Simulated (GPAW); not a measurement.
**Magnetic state of Fe3 on Ru4 0001 from several starts**

Does Fe3 on Ru4 0001 prefer parallel or opposed moments, or none?

Main program and level: GPAW 26.7.0; PBE; plane waves with GPAW's PAW setups, scalar-relativistic.

## Step 1: Starting point

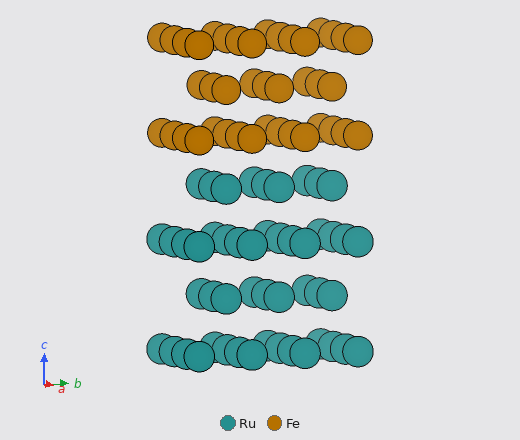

The starting structure, seen from the side, with the c axis up (ruthenium teal, iron orange). 3×3×1 cells are drawn. Some periodic images of atoms are drawn too.

The cell holds 7 atoms: 4 Ru and 3 Fe. Its edges and angles: a = 2.706 Å, b = 2.706 Å, c = 24.158 Å, α = 90.0°, β = 90.0°, γ = 120.0°. ideal sites on the substrate's mesh, layer spacings from atomic volumes, unrelaxed, 12 A of vacuum. Vacuum lies along c.

## Step 2: Run 1 (ferro +++)

Parallel moments need no larger cell; this start tests for a ferromagnetic state only.

Contents of order1.py:

```python
import json
import numpy as np
from ase import Atoms
from ase.parallel import paropen, parprint
from gpaw import GPAW

atoms = Atoms(['Ru', 'Ru', 'Ru', 'Ru', 'Fe', 'Fe', 'Fe'],
    cell=[[2.706, 0.0, 0.0],
         [-1.353, 2.343465, 0.0],
         [0.0, 0.0, 24.158169]],
    scaled_positions=[[0.0, 0.0, 0.248363],
         [0.333333, 0.666667, 0.337138],
         [0.0, 0.0, 0.425912],
         [0.333333, 0.666667, 0.514687],
         [0.0, 0.0, 0.597587],
         [0.333333, 0.666667, 0.674612],
         [0.0, 0.0, 0.751637]],
    pbc=True,
    magmoms=[0.0, 0.0, 0.0, 0.0, 2.6, 2.6, 2.6])
atoms.calc = GPAW(mode={'name': 'pw', 'ecut': 450},
    xc='PBE',
    kpts={'size': (18, 18, 1), 'gamma': True},
    occupations={'name': 'fermi-dirac', 'width': 0.05},
    convergence={'density': 1e-05, 'energy': 1e-05},
    maxiter=200,
    mixer={'name': 'pulay', 'beta': 0.03, 'nmaxold': 8, 'weight': 100},
    symmetry={'tolerance': 1e-4},
    txt='order1.txt')
e = atoms.get_potential_energy(force_consistent=True)
res = {'free_energy': e, 'energy_sigma0': atoms.get_potential_energy(), 'fermi_energy': atoms.calc.get_fermi_level()}
res['moments'] = atoms.get_magnetic_moments().tolist()
res['total'] = atoms.get_magnetic_moment()
parprint('site moments (muB):', np.round(res['moments'], 3))
parprint(f"total moment: {res['total']:.3f} muB")
parprint(f'free energy: {e:.6f} eV')
atoms.calc.write('order1.gpw')
with paropen('results.json', 'w') as f:
    json.dump(res, f)
```

Run with:

```sh
OMP_NUM_THREADS=1 mpirun -n 4 gpaw python order1.py > order1.log
```

Numbers of over 12 decimals in the logs are rounded to 6 here.

The program printed:

```text
site moments (muB): [-0.003  0.047 -0.055 -0.15   2.018  2.376  2.751]
total moment: 7.093 muB
free energy: -61.979114 eV

--- order1.txt ---
Input parameters:
  mode=PW(ecut=450),
  convergence={'density': 1e-05, 'energy': 1e-05},
  kpts=MonkhorstPack(size=(18, 18, 1), gamma=True),
  maxiter=200,
  mixer=Pulay(name='pulay', nmaxold=8, beta=0.03, weight=100, sigma=0.015, g_ss=None),
  occupations=Occupations(name='fermi-dirac', width=0.05),
  symmetry=Symmetry(tolerance=0.0001),
  xc=XC(name='PBE')

Diagonalizing LCAO Hamiltonian
Converting LCAO to pw mode

       Fe

        Fe

       Fe

        Ru

       Ru

        Ru

       Ru

Atoms  # Å, Bohr magnetons
|   | symbol |         x |        y |         z |    initial magnetic moments |
|---|--------|-----------|----------|-----------|-----------------------------|
| 0 |     Ru |  0.000000 | 0.000000 |  5.999995 | ( 0.0000,  0.0000,  0.0000) |
| 1 |     Ru | -0.000001 | 1.562311 |  8.144637 | ( 0.0000,  0.0000,  0.0000) |
| 2 |     Ru |  0.000000 | 0.000000 | 10.289254 | ( 0.0000,  0.0000,  0.0000) |
| 3 |     Ru | -0.000001 | 1.562311 | 12.433896 | ( 0.0000,  0.0000,  0.0000) |
| 4 |     Fe |  0.000000 | 0.000000 | 14.436608 | ( 0.0000,  0.0000,  2.6000) |
| 5 |     Fe | -0.000001 | 1.562311 | 16.297391 | ( 0.0000,  0.0000,  2.6000) |
| 6 |     Fe |  0.000000 | 0.000000 | 18.158174 | ( 0.0000,  0.0000,  2.6000) |

Unit cell  # Å
| periodic |         x |        y |         z |   lengths |     angles |
|----------|-----------|----------|-----------|-----------|------------|
|      yes |  2.706000 | 0.000000 |  0.000000 |  2.706000 |  90.000000 |
|      yes | -1.353000 | 2.343465 |  0.000000 |  2.706000 |  90.000000 |
|      yes |  0.000000 | 0.000000 | 24.158169 | 24.158169 | 119.999997 |

Number of symmetries: 6

BZ-sampling:
  Number of BZ points: 324
  Number of IBZ points: 37

  Monkhorst-Pack size: [18, 18, 1]
  Monkhorst-Pack shift: [0.027778, 0.027778, 0.0]

K-points  # in reciprocal-cell coordinates
|     |                                coordinates |     weight |
|-----|--------------------------------------------|------------|
|   0 | ( -0.00000000,  -0.00000000,   0.00000000) | 0.00308642 |
|   1 | (  0.05555556,  -0.00000000,   0.00000000) | 0.01851852 |
|   2 | (  0.11111111,  -0.05555556,   0.00000000) | 0.01851852 |
|   3 | (  0.11111111,  -0.00000000,   0.00000000) | 0.01851852 |
|   4 | (  0.16666667,  -0.05555556,   0.00000000) | 0.03703704 |
|   5 | (  0.16666667,  -0.00000000,   0.00000000) | 0.01851852 |
|   6 | (  0.22222222,  -0.11111111,   0.00000000) | 0.01851852 |
|   7 | (  0.22222222,  -0.05555556,   0.00000000) | 0.03703704 |
|   8 | (  0.22222222,  -0.00000000,   0.00000000) | 0.01851852 |
|   9 | (  0.27777778,  -0.11111111,   0.00000000) | 0.03703704 |
| ... |                                            |            |
|  36 | (  0.50000000,   0.50000000,   0.00000000) | 0.00925926 |

Plane wave coefficients: 3359
Cutoff: 450.000000 eV

Spin-components: 2 (collinear spins)
Bands:           62
Projectors:      42
Spin-degeneracy: 1
Datatype:        complex128

Parallelization:
  kpt:    4
  domain: 1
  band:   1

Density:
  Valence electrons: 88.0
  Components: 2
  Grid points: [ 14  14 120]
  Charge: 0.0  # |e|

Potential:
  Grid points: [ 14  14 120]

species:
  Ru:
    name:    Ruthenium
    Z:       44.0
    valence: 16
    core:    28
    charge:  0.0  # [|e|]
    compensation charges:
      type: gauss
      rc: 0.39  # [Å]
      lmax: 2
    cutoffs:
      filter: 2.16  # [Å]
      core: 1.30  # [Å]
    projectors
    | kind |    occ | energy [eV] | rcut [Å] |
    |------|--------|-------------|----------|
    |   4s |  2.000 |     -76.316 |    1.281 |
    |   5s |  1.000 |      -4.236 |    1.281 |
    |   4p |  6.000 |     -46.423 |    1.286 |
    |   5p |  0.000 |      -0.913 |    1.286 |
    |   4d |  7.000 |      -5.203 |    1.254 |
    |    d |        |      22.008 |    1.254 |

    Using partial waves for Ru as LCAO basis

  Fe:
    name:    Iron
    Z:       26.0
    valence: 8
    core:    18
    charge:  0.0  # [|e|]
    compensation charges:
      type: gauss
      rc: 0.33  # [Å]
      lmax: 2
    cutoffs:
      filter: 2.06  # [Å]
      core: 2.67  # [Å]
    projectors
    | kind |    occ | energy [eV] | rcut [Å] |
    |------|--------|-------------|----------|
    |   4s |  2.000 |      -5.291 |    1.164 |
    |   4p |  0.000 |      -1.326 |    1.058 |
    |   3d |  6.000 |      -7.505 |    1.058 |
    |    s |        |      21.920 |    1.164 |
    |    p |        |      25.885 |    1.058 |
    |    d |        |      19.706 |    1.058 |

    Using partial waves for Fe as LCAO basis

Reference energy: -596838.863731  # eV

eigensolver:
  PPCG
  Converge bands: occupied
  niter=2

density mixing:
  Pulay-Mixer
  Linear mixing parameters: 0.03
  Old densities: 8
  Fourier metric: weight=100, sigma=0.015

occupation numbers:
  Fermi-Dirac:
    width: 0.0500  # eV

poisson solver:
  ecut: 3600.000000  # eV

xc functional:
  name: PBE with 2 nearest neighbor stencil

convergence criteria:
- Maximum integral of absolute [dens]ity change: 1e-05 electrons / valence electron
- Maximum [total energy] change in last 3 cyles: 1e-05 eV / valence electron
- Maximum integral of absolute [eigenst]ate change: 4e-08 eV^2 / valence electron
maximum number of iterations: 200

SCF iterations
|iter     |      energy | eigst |  dens |  magmom |
|---------|-------------|-------|-------|---------|
|iter:   1|       0s |  -78.858023 | +0.27 |       |  +7.8119|
|iter:   2|       7s | -268.211646 | +0.51 | -0.59 |  +7.6431|
|iter:   3|      15s |  -70.727375 | -0.46 | -0.32 |  +7.6002|
|iter:   4|      22s |  -66.343816 | -1.98 | -0.82 |  +7.6023|
|iter:   5|      29s |  -66.058560 | -3.11 | -0.96 |  +7.6031|
|iter:   6|      37s |  -64.493044 | -2.56 | -0.97 |  +7.6176|
|iter:   7|      44s |  -63.834969 | -2.08 | -1.07 |  +7.6249|
|iter:   8|      51s |  -62.852260 | -2.06 | -1.07 |  +7.4876|
|iter:   9|      58s |  -62.156440 | -1.85 | -1.19 |  +7.4445|
|iter:  10|      66s |  -61.967652 | -2.20 | -1.36 |  +7.4346|
[... 47 iterations left out ...]
|iter:  58|     391s |  -61.941357c| -7.88c| -4.42 |  +7.0964|
|iter:  59|     396s |  -61.941354c| -7.74c| -4.46 |  +7.0955|
|iter:  60|     400s |  -61.941352c| -7.86c| -4.55 |  +7.0948|
|iter:  61|     403s |  -61.941351c| -8.27c| -4.60 |  +7.0946|
|iter:  62|     406s |  -61.941349c| -8.17c| -4.63 |  +7.0942|
|iter:  63|     409s |  -61.941347c| -8.21c| -4.72 |  +7.0937|
|iter:  64|     413s |  -61.941346c| -8.58c| -4.85 |  +7.0935|
|iter:  65|     416s |  -61.941346c| -8.68c| -4.89 |  +7.0934|
|iter:  66|     419s |  -61.941345c| -8.89c| -4.95 |  +7.0933|
|iter:  67|     423s |  -61.941345c| -9.24c| -5.03c|  +7.0932|

Converged in 67 steps
Energy contributions relative to reference atoms: (reference = -596838.863731)

Energy contributions:
  Kinetic:          11.045856
  Coulomb:         -21.997332
  Zero:             -0.340268
  External:          0.000000
  Xc:              -50.611832
  Entropy:          -0.075538
  Spinorbit:         0.000000
  ----------------------------
  Free energy:     -61.979114
  Extrapolated:    -61.941345

dipole moment: (-24.544417, -22.919073, 0.052754)  # |e|*Ang

Total magnetic moment: (0.000000, 0.000000, 7.093239)

Local magnetic moments
|        x |        y |         z |
|----------|----------|-----------|
| 0.000000 | 0.000000 | -0.003483 |  # Ru   0
| 0.000000 | 0.000000 |  0.046956 |  # Ru   1
| 0.000000 | 0.000000 | -0.055343 |  # Ru   2
| 0.000000 | 0.000000 | -0.149845 |  # Ru   3
| 0.000000 | 0.000000 |  2.018144 |  # Fe   4
| 0.000000 | 0.000000 |  2.376456 |  # Fe   5
| 0.000000 | 0.000000 |  2.750529 |  # Fe   6

Fermi level: 5.148
Eigenvalues  # (at kpt = [-0.000, -0.000, 0.000])
| band index |      eig [eV] | occ [0-1] |      eig [eV] | occ [0-1] |
|------------|---------------|-----------|---------------|-----------|
|          0 |       -68.047 |     1.000 |       -68.023 |     1.000 |
|        ... |               |           |               |           |
|         40 |         3.241 |     1.000 |         4.899 |     0.993 |
|         41 |         3.387 |     1.000 |         5.054 |     0.868 |
|         42 |         3.387 |     1.000 |         5.054 |     0.868 |
|         43 |         3.449 |     1.000 |         5.074 |     0.814 |
|         44 |         4.019 |     1.000 |         5.339 |     0.021 |
|         45 |         4.019 |     1.000 |         5.339 |     0.021 |
|         46 |         4.443 |     1.000 |         5.780 |     0.000 |
|         47 |         4.443 |     1.000 |         5.783 |     0.000 |
|         48 |         4.478 |     1.000 |         5.783 |     0.000 |
|         49 |         4.799 |     0.999 |         5.931 |     0.000 |
|         50 |         4.799 |     0.999 |         6.201 |     0.000 |
|         51 |         5.407 |     0.006 |         6.201 |     0.000 |
|         52 |         5.407 |     0.006 |         6.356 |     0.000 |
|         53 |         5.709 |     0.000 |         6.357 |     0.000 |
|         54 |         6.067 |     0.000 |         6.502 |     0.000 |
|        ... |               |           |               |           |
|         61 |        12.155 |     0.000 |        12.330 |     0.000 |

No gap
No difference between direct/indirect transitions
```

The job ended after 7.3 min (4 MPI ranks of Arm Neoverse V1, shared host; peak memory 1.1 GiB; 29 min of CPU time).

Spin moment in the augmentation sphere by atom:

```csv
atom,spin moment in the augmentation sphere (μB)
Ru1,0.00
Ru2,0.05
Ru3,-0.06
Ru4,-0.15
Fe5,2.02
Fe6,2.38
Fe7,2.75
```

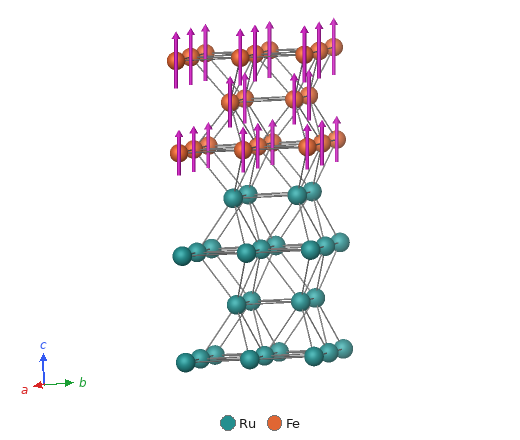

Spin moment in the augmentation sphere as arrows, the longest 2.75 μB. Up and down stand for the sign. Arrows give size and sign along the axis of quantisation, drawn up and down the page. 2×2×1 cells are drawn. Some periodic images of atoms are drawn too.

Read from the output:

| Quantity | Value |
| --- | --- |
| magnetization | 7.093 μB |
| final state | ferromagnetic |

After 67 cycles the largest moment stands at 2.75 μB.

## Step 3: Run 2 (ferri ++-)

An opposed order shows whether the pairs that it reverses prefer unlike signs.

order2.py is the script of step 2 with these lines changed:

```diff
@@ -18,3 +18,3 @@
     pbc=True,
-    magmoms=[0.0, 0.0, 0.0, 0.0, 2.6, 2.6, 2.6])
+    magmoms=[0.0, 0.0, 0.0, 0.0, 2.6, 2.6, -2.6])
 atoms.calc = GPAW(mode={'name': 'pw', 'ecut': 450},
@@ -27,3 +27,3 @@
     symmetry={'tolerance': 1e-4},
-    txt='order1.txt')
+    txt='order2.txt')
 e = atoms.get_potential_energy(force_consistent=True)
@@ -35,3 +35,3 @@
 parprint(f'free energy: {e:.6f} eV')
-atoms.calc.write('order1.gpw')
+atoms.calc.write('order2.gpw')
 with paropen('results.json', 'w') as f:
```

Run with:

```sh
OMP_NUM_THREADS=1 mpirun -n 4 gpaw python order2.py > order2.log
```

The program printed:

```text
site moments (muB): [-0.015  0.028 -0.054 -0.131  2.08   1.333 -2.569]
total moment: 0.674 muB
free energy: -61.836849 eV

--- order2.txt ---
Input parameters:
  mode=PW(ecut=450),
  convergence={'density': 1e-05, 'energy': 1e-05},
  kpts=MonkhorstPack(size=(18, 18, 1), gamma=True),
  maxiter=200,
  mixer=Pulay(name='pulay', nmaxold=8, beta=0.03, weight=100, sigma=0.015, g_ss=None),
  occupations=Occupations(name='fermi-dirac', width=0.05),
  symmetry=Symmetry(tolerance=0.0001),
  xc=XC(name='PBE')

Diagonalizing LCAO Hamiltonian
Converting LCAO to pw mode

       Fe

        Fe

       Fe

        Ru

       Ru

        Ru

       Ru

Atoms  # Å, Bohr magnetons
|   | symbol |         x |        y |         z |    initial magnetic moments |
|---|--------|-----------|----------|-----------|-----------------------------|
| 0 |     Ru |  0.000000 | 0.000000 |  5.999995 | ( 0.0000,  0.0000,  0.0000) |
| 1 |     Ru | -0.000001 | 1.562311 |  8.144637 | ( 0.0000,  0.0000,  0.0000) |
| 2 |     Ru |  0.000000 | 0.000000 | 10.289254 | ( 0.0000,  0.0000,  0.0000) |
| 3 |     Ru | -0.000001 | 1.562311 | 12.433896 | ( 0.0000,  0.0000,  0.0000) |
| 4 |     Fe |  0.000000 | 0.000000 | 14.436608 | ( 0.0000,  0.0000,  2.6000) |
| 5 |     Fe | -0.000001 | 1.562311 | 16.297391 | ( 0.0000,  0.0000,  2.6000) |
| 6 |     Fe |  0.000000 | 0.000000 | 18.158174 | ( 0.0000,  0.0000, -2.6000) |

Unit cell  # Å
| periodic |         x |        y |         z |   lengths |     angles |
|----------|-----------|----------|-----------|-----------|------------|
|      yes |  2.706000 | 0.000000 |  0.000000 |  2.706000 |  90.000000 |
|      yes | -1.353000 | 2.343465 |  0.000000 |  2.706000 |  90.000000 |
|      yes |  0.000000 | 0.000000 | 24.158169 | 24.158169 | 119.999997 |

Number of symmetries: 6

BZ-sampling:
  Number of BZ points: 324
  Number of IBZ points: 37

  Monkhorst-Pack size: [18, 18, 1]
  Monkhorst-Pack shift: [0.027778, 0.027778, 0.0]

Plane wave coefficients: 3359
Cutoff: 450.000000 eV

Spin-components: 2 (collinear spins)
Bands:           59
Projectors:      42
Spin-degeneracy: 1
Datatype:        complex128

Parallelization:
  kpt:    4
  domain: 1
  band:   1

Density:
  Valence electrons: 88.0
  Components: 2
  Grid points: [ 14  14 120]
  Charge: 0.0  # |e|

Potential:
  Grid points: [ 14  14 120]

[... setups left out ...]
Reference energy: -596838.863731  # eV

eigensolver:
  PPCG
  Converge bands: occupied
  niter=2

density mixing:
  Pulay-Mixer
  Linear mixing parameters: 0.03
  Old densities: 8
  Fourier metric: weight=100, sigma=0.015

occupation numbers:
  Fermi-Dirac:
    width: 0.0500  # eV

poisson solver:
  ecut: 3600.000000  # eV

xc functional:
  name: PBE with 2 nearest neighbor stencil

convergence criteria:
- Maximum integral of absolute [dens]ity change: 1e-05 electrons / valence electron
- Maximum [total energy] change in last 3 cyles: 1e-05 eV / valence electron
- Maximum integral of absolute [eigenst]ate change: 4e-08 eV^2 / valence electron
maximum number of iterations: 200

SCF iterations
|iter     |      energy | eigst |  dens |  magmom |
|---------|-------------|-------|-------|---------|
|iter:   1|       0s |  -78.926847 | +0.29 |       |  +2.6040|
|iter:   2|       7s | -279.271994 | +0.90 | -0.58 |  +2.5516|
|iter:   3|      14s |  -75.807900 | -0.40 | -0.33 |  +2.5561|
|iter:   4|      20s |  -67.598955 | -1.68 | -0.75 |  +2.5443|
|iter:   5|      27s |  -68.041664 | -2.95 | -0.92 |  +2.5456|
|iter:   6|      34s |  -64.202494 | -2.17 | -0.90 |  +2.5391|
|iter:   7|      40s |  -63.589232 | -2.29 | -1.10 |  +2.5083|
|iter:   8|      47s |  -63.907076 | -1.71 | -1.09 |  +2.4008|
|iter:   9|      54s |  -62.311289 | -1.63 | -1.10 |  +2.3275|
|iter:  10|      60s |  -62.070053 | -2.08 | -1.30 |  +2.3005|
[... 58 iterations left out ...]
|iter:  69|     435s |  -61.797733c| -8.20c| -4.56 |  +0.6732|
|iter:  70|     439s |  -61.797732c| -8.36c| -4.58 |  +0.6732|
|iter:  71|     442s |  -61.797732c| -8.57c| -4.64 |  +0.6735|
|iter:  72|     445s |  -61.797732c| -8.83c| -4.69 |  +0.6737|
|iter:  73|     448s |  -61.797732c| -8.91c| -4.74 |  +0.6739|
|iter:  74|     451s |  -61.797733c| -8.57c| -4.79 |  +0.6742|
|iter:  75|     454s |  -61.797733c| -8.74c| -4.89 |  +0.6741|
|iter:  76|     457s |  -61.797733c| -9.28c| -4.94 |  +0.6741|
|iter:  77|     461s |  -61.797734c| -8.22c| -4.97 |  +0.6738|
|iter:  78|     464s |  -61.797735c| -8.85c| -5.16c|  +0.6737|

Converged in 78 steps
Energy contributions relative to reference atoms: (reference = -596838.863731)

Energy contributions:
  Kinetic:          -0.070519
  Coulomb:         -12.981838
  Zero:             -0.314763
  External:          0.000000
  Xc:              -48.391500
  Entropy:          -0.078229
  Spinorbit:         0.000000
  ----------------------------
  Free energy:     -61.836849
  Extrapolated:    -61.797735

dipole moment: (-24.550773, -22.934640, 0.058559)  # |e|*Ang

Total magnetic moment: (0.000000, 0.000000, 0.673670)

Local magnetic moments
|        x |        y |         z |
|----------|----------|-----------|
| 0.000000 | 0.000000 | -0.015120 |  # Ru   0
| 0.000000 | 0.000000 |  0.027552 |  # Ru   1
| 0.000000 | 0.000000 | -0.054301 |  # Ru   2
| 0.000000 | 0.000000 | -0.130805 |  # Ru   3
| 0.000000 | 0.000000 |  2.079821 |  # Fe   4
| 0.000000 | 0.000000 |  1.332903 |  # Fe   5
| 0.000000 | 0.000000 | -2.568661 |  # Fe   6

Fermi level: 5.144
Eigenvalues  # (at kpt = [-0.000, -0.000, 0.000])
| band index |      eig [eV] | occ [0-1] |      eig [eV] | occ [0-1] |
|------------|---------------|-----------|---------------|-----------|
|          0 |       -68.051 |     1.000 |       -68.040 |     1.000 |
|        ... |               |           |               |           |
|         39 |         3.645 |     1.000 |         4.037 |     1.000 |
|         40 |         3.645 |     1.000 |         4.037 |     1.000 |
|         41 |         4.280 |     1.000 |         4.580 |     1.000 |
|         42 |         4.280 |     1.000 |         4.580 |     1.000 |
|         43 |         4.549 |     1.000 |         4.611 |     1.000 |
|         44 |         4.625 |     1.000 |         4.611 |     1.000 |
|         45 |         4.625 |     1.000 |         4.883 |     0.995 |
|         46 |         5.105 |     0.682 |         5.171 |     0.366 |
|         47 |         5.381 |     0.009 |         5.196 |     0.258 |
|         48 |         5.381 |     0.009 |         5.196 |     0.258 |
|         49 |         5.667 |     0.000 |         5.759 |     0.000 |
|         50 |         5.667 |     0.000 |         5.759 |     0.000 |
|         51 |         5.773 |     0.000 |         5.823 |     0.000 |
|         52 |         6.061 |     0.000 |         6.186 |     0.000 |
|         53 |         6.061 |     0.000 |         6.186 |     0.000 |
|        ... |               |           |               |           |
|         58 |         6.471 |     0.000 |         6.562 |     0.000 |

No gap
No difference between direct/indirect transitions
```

Elapsed: 8 min, on 4 MPI ranks; peak memory 1.1 GiB.

Spin moment in the augmentation sphere by atom:

```csv
atom,spin moment in the augmentation sphere (μB)
Ru1,-0.02
Ru2,0.03
Ru3,-0.05
Ru4,-0.13
Fe5,2.08
Fe6,1.33
Fe7,-2.57
```

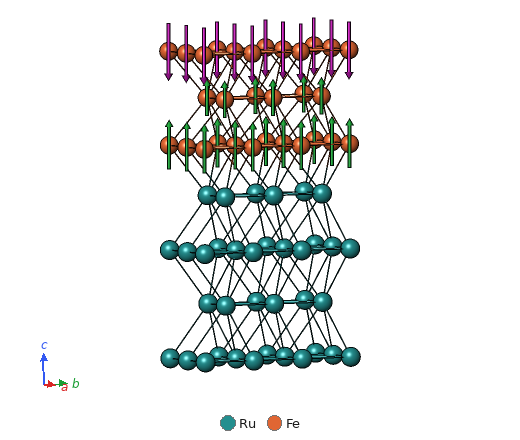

Spin moment in the augmentation sphere as arrows, the longest 2.57 μB. Up and down stand for the sign. Arrows give size and sign along the axis of quantisation, drawn up and down the page. The two directions have two colours. 2×3×1 cells are drawn. Some periodic images of atoms are drawn too.

Read from the output:

| Item | Value |
| --- | --- |
| magnetization | 0.6737 μB |
| final state | ferrimagnetic |

It lies 47.4 meV a seeded atom over the first start, and its largest moment is 2.57 μB against 2.75 μB.

## Step 4: Ranking

These are free energies at a smearing of 0.05 eV, so its entropy term is in the differences. They are divided by the number of seeded atoms, so that cells of unlike size compare.

Orders:

```csv
start,final state,typed order kept,energy over the lowest (meV a seeded atom),largest site moment (μB),net moment (μB a primitive cell),mesh matched,CPU time (s)
ferro +++,ferromagnetic,yes,0,2.751,7.093,yes,1757
ferri ++-,ferrimagnetic,yes,47.42,2.569,0.6737,yes,1908
```

## Step 5: Outcome

- lowest state found: ferromagnetic (typed ferro +++)
- largest site moment: 2.75 μB
- next state: ferrimagnetic, 47.4 meV a seeded atom higher

**Reading.** The lowest state found is ferromagnetic, reached from the start ferro +++, with moments up to 2.75 μB. The next state costs 47 meV a seeded atom. Only 2 starts are shown; other collinear patterns, canted and longer-period orders are not.

[Logs and program files are shortened in this print: banners, set-up blocks, solver, clock and traceback lines can be left out without a mark of their own.]

[Logs are printed without paths, hosts, clocks, repeated set-up lines and the standing remarks that a program may print on its own settings, such as how far it seeks lower states.]

[Hosts, paths, dates, database ids (printed as entryN), source tags and the programs' standing remarks are cut or masked in the printed files.]

[Where a cell is said to come from a database of computed structures, the database is the Materials Project.]
